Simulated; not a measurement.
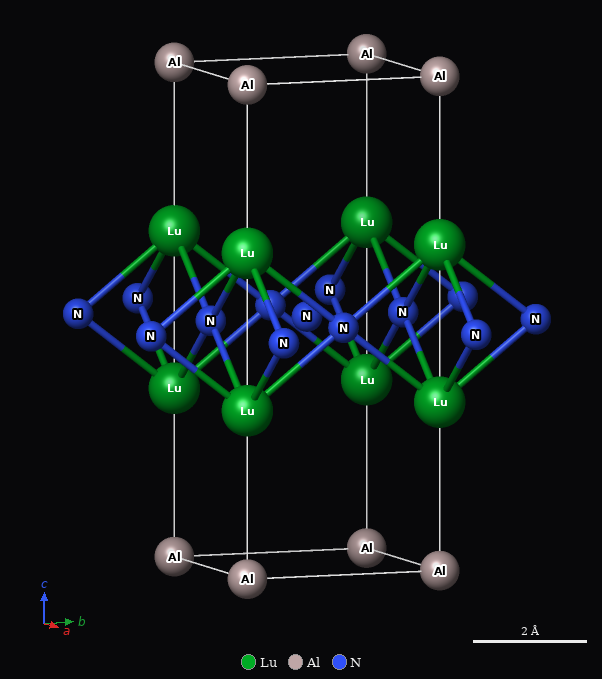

View slightly off an axis, drawn as a ball-and-stick model. The parallelepiped is the conventional unit cell. Some atoms of the next cells are drawn as well. Cell: a = 3.66 Å, b = 3.66 Å, c = 8.86 Å, α = 90.00°, β = 90.00°, γ = 90.00°.

The initial geometry was a random cell made by a generator, so it need not be a real form of the compound. Earlier steps of the study may have refined or changed the cell and positions. The program was used for an electronic-structure calculation on it.

Question: Characterise what is shown.

Answer: Composition: Lu₂AlN₃. The symmetry is that of P4/mmm (No. 123), on a primitive tetragonal lattice. The cell holds 6 atoms (2 Lu, 1 Al, 3 N), Z = 1. The coordination, counted out to bonding distance, is Lu 4 and N 0 to 4 (mean 2.7).

Calculation details: DFT PBE, scalar-relativistic, plane waves, PAW; plane waves up to 420 eV, a 10×10×4 k-point grid, Gaussian smearing of 0.1 eV, no spin polarisation.

Question: Metal or not?

Answer: A metal: bands cross the Fermi level.

Question: Give the Bader charge of each element.

Answer: Lu +1.64 e; Al -0.67 e; N -1.10 to -0.41 e.

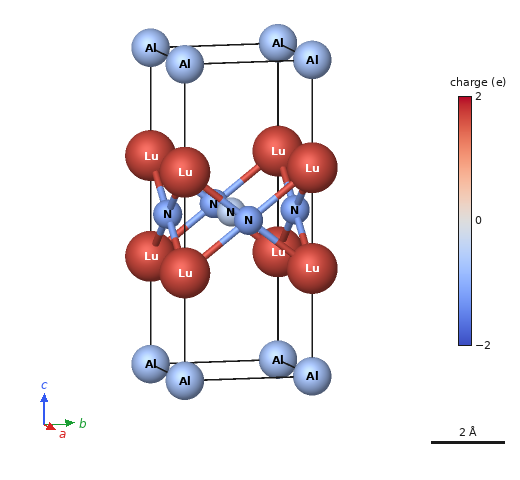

The atoms coloured by those charges. The run's cell of 6 atoms is drawn.

Question: Is the structure in equilibrium?

Answer: Yes. All forces vanish to within 0.01 eV/Å. The pressure is 0.0 GPa, close to zero.

Time and hardware: the PBE single point behind this (6 atoms in its input) took 1.7 min of wall time on one thread of Arm Neoverse V1, with a peak memory of 0.68 GiB. The command was `dft run input.yaml --threads 1 --pin off --max-ram 2560MiB --backend cpu --events-out ev --progress --plain --runs-dir out`. The host was shared with other jobs. The program was a development build.
